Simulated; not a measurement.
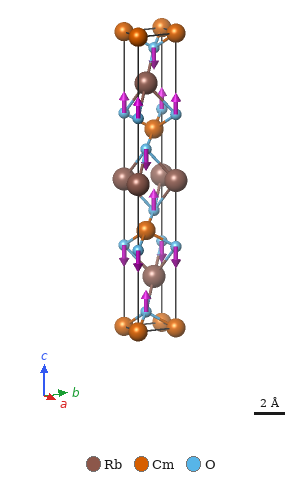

A relaxation of solid RbCmO$_{2}$ (built on the NaFeO2 type) (coarse preliminary run). The starting structure is drawn; purple arrows show the displacements (the part carried along by the change of the cell is left out), magnified 50 times.

The picture is a ball-and-stick view of the conventional cell (3 times the calculation's cell), seen slightly off an axis. Lengths and directions refer to the drawn axes.

Case: volume 19.964 Å^3/atom.

Method: DFT PBE+U, scalar-relativistic, plane waves, PAW. Set-up: plane-wave cutoff 420 eV; k-point mesh 6 × 6 × 6; occupations gaussian; smearing width 0.05 eV; U Cm 4.0 eV; collinear spin; cell relaxed at fixed volume; force threshold 0.04 eV/Å; at most 40 steps.

### Atoms of which element are displaced furthest, and by how much?

Oxygen: up to 0.031 Å, against 0.000 Å for curium.

### Describe the change and its energy.

The largest moves relative to the cell, 0.031 Å, are those of O atoms. Cm and Rb stay in place. The drawn cell changes at constant volume: a = b 3.685 → 3.697 Å (+0.3 %), c 20.369 → 20.239 Å (−0.6 %). Near-neighbour distances that change, for instance: O–Rb 3.077 → 3.050 Å, Cm–O 2.429 → 2.446 Å. The space group stays R-3m (No. 166). After 1 accepted move (3 points after the start) the energy has fallen by 2.7 meV per atom. The largest force component goes from 0.31 to 0.017 eV/Å. The pressure goes from −1.96 to −2.85 GPa. The line search rejected the trial step at point 1 of the run. At 1 point the geometry stayed and the basis and grid were re-selected for the new cell (energy shift of less than 0.05 meV per atom at most each time). The run may lie on a higher electronic state than the lowest, so the end point isn't shown to be the ground-state structure. The run took 23 s on 2 threads of Arm Neoverse V2, with other jobs on the host, peak memory 0.52 GiB.
